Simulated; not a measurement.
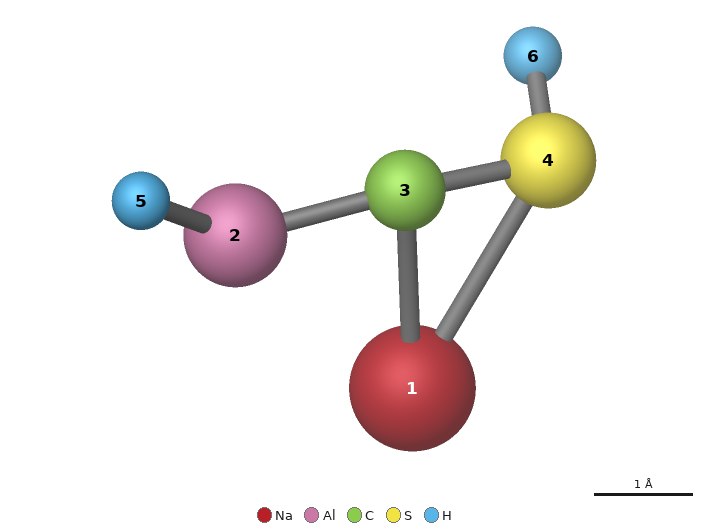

Numbered structure. Computed geometry: PBE0-D4/def2-TZVP optimisation. No frequency run is at hand to confirm it as a minimum.

Which atoms are bonded, and how long are the bonds?

```
  bond  length (Å)
Na1–C3       2.511
Na1–S4       2.834
Al2–C3       1.812
Al2–H5       1.590
 C3–S4       1.659
 S4–H6       1.375
```

The PBE0-D4/def2-TZVP run behind this (6 atoms in its input) took 79 s of wall time on 2 threads of Arm Neoverse V2. The host was shared, so the time is rough. The program was a development build.
